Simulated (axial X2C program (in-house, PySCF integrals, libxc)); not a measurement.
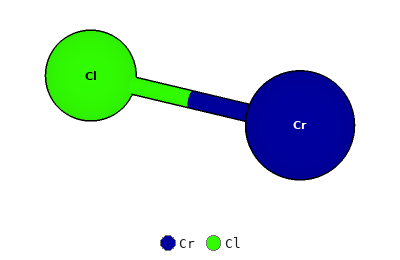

Figure 1. The molecule at the reference distance of 2.392 Å.

Relativistic diatomic calculation, with input and output: CrCl⁻

- system: CrCl⁻, single determinant with Ω = 3.
- method: HF, two-component X2C with atomic mean-field Coulomb and Gaunt terms, Cr dyall-acv3z, Cl dyall-av3z (cores contracted) (axial X2C program (in-house, PySCF integrals, libxc))

### The program's output
```
two-component X2C + atomic mean field  HF
basis functions 186  fitting functions 991  grid points 5082
iter        total energy     max residual
   1      -1510.348688904     1.93e-01
   2      -1510.372249109     7.95e-03
   3      -1510.374291591     1.25e-02
   4      -1510.374705512     5.25e-03
   5      -1510.374830992     7.30e-04
   6      -1510.374869847     1.07e-03
   7      -1510.374877149     4.72e-04
   8      -1510.374878791     5.91e-05
   9      -1510.374878993     6.20e-05
  10      -1510.374879043     2.23e-05
  11      -1510.374879057     7.56e-06
  12      -1510.374879061     8.06e-06
  13      -1510.374879062     2.77e-06
converged
one-electron -2273.01474733  Coulomb 748.77253672  exact exchange -76.05692334  xc functional 0.00000000  nuclear repulsion 90.26099584  atomic mean-field constant -0.33674095
correlated 14  virtual 292  natural virtual 90  E(MP2) -0.320055900  MP2 remainder -0.015037377
iter   CCSD correlation   residual
   1     -0.319285572   9.90e-02
   2     -0.325787560   4.04e-02
   3     -0.327527661   1.93e-02
   4     -0.327601792   9.20e-03
   5     -0.327693932   4.06e-03
   6     -0.327712781   2.22e-03
   7     -0.327710852   9.46e-04
   8     -0.327712925   3.12e-04
   9     -0.327712017   1.30e-04
  10     -0.327713531   5.43e-05
  11     -0.327713656   2.08e-05
  12     -0.327713845   8.83e-06
  13     -0.327713856   4.12e-06
(T) -0.013206005292615678  T1 0.0339  D1 0.0806  max T2 0.036
```

### The points of the curve

| R (Å) | E (hartree) | dipole (D; origin at the first atom, positive when the second is positive) | highest filled (eV) | lowest empty (eV) |
| --- | --- | --- | --- | --- |
| 2.248 | −1510.368481 | −1.15 | −0.96 | 2.10 |
| 2.320 | −1510.372531 | −1.83 | −1.04 | 2.10 |
| 2.392 | −1510.374879 | −2.49 | −1.13 | 2.10 |
| 2.476 | −1510.376036 | −3.23 | −1.22 | 2.10 |
| 2.559 | −1510.375987 | −3.96 | −1.32 | 2.10 |

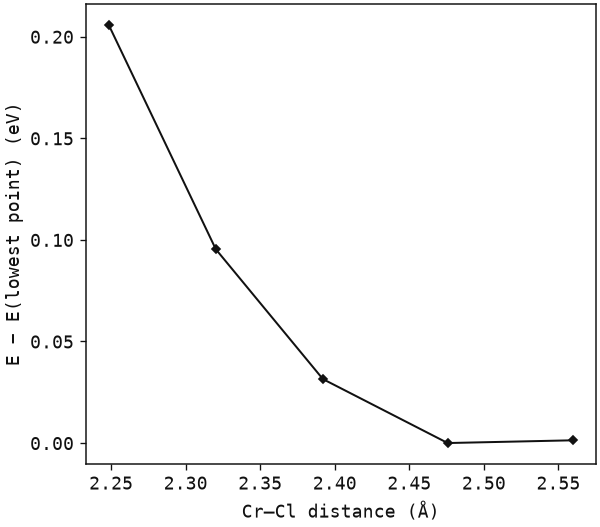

Figure 2. Energy at 5 bond lengths, for one set of occupations held fixed; the line joins the points. The lowest point is at 2.48 Å; the points are too few or too rough near it for spectroscopic constants. The lowest point lies 1.09 eV below Cr + Cl⁻.

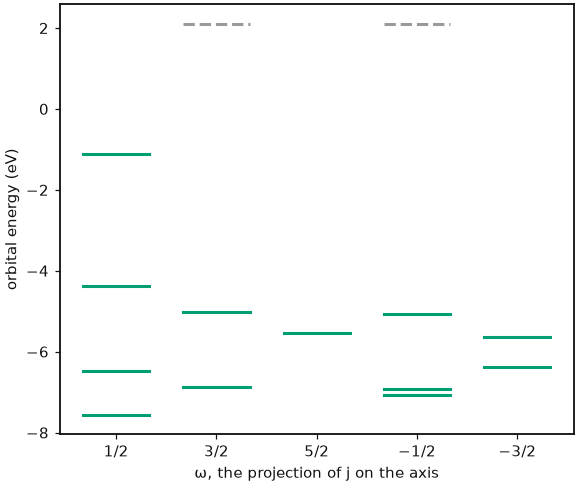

Figure 3. Orbital energies near the frontier at 2.39 Å, filled (solid) and empty (dashed). The highest filled spinor (1/2; 58 % Cr s, 32 % Cr p) lies at −1.13 eV, the lowest empty one (−1/2; 100 % Cr p) at 2.10 eV.

### The input
```
{"zs": [24, 17], "q": -1, "bas": ["dyall-acv3z", "dyall-av3z"], "levels": ["PBE0", "HF", "LDA"], "cc": true, "r0": 2.21, "thr": -2.0, "nmax": 90, "npts": 10, "nst": 2, "ntry": 6}
```

The line is the task of a batch: nuclear charges, charge, bases, the levels to run, a first guess of the distance and further settings. This report covers HF with spin-orbit coupling. The log is that of the reference distance 2.392 Å.

Launched within a batch (the task file carries these settings):
```bash
python <driver script> task.json out
```

### Summary

- outcome: converged
- hardware: 1 thread of Intel Xeon (Granite Rapids), 16 GiB of memory available, shared host
- wall time: 5.1 s
- peak memory: 0.89 GiB

### Notes

Hartree–Fock lacks correlation, so it usually binds too weakly. Caveats: 5 of the 10 points asked for were kept.
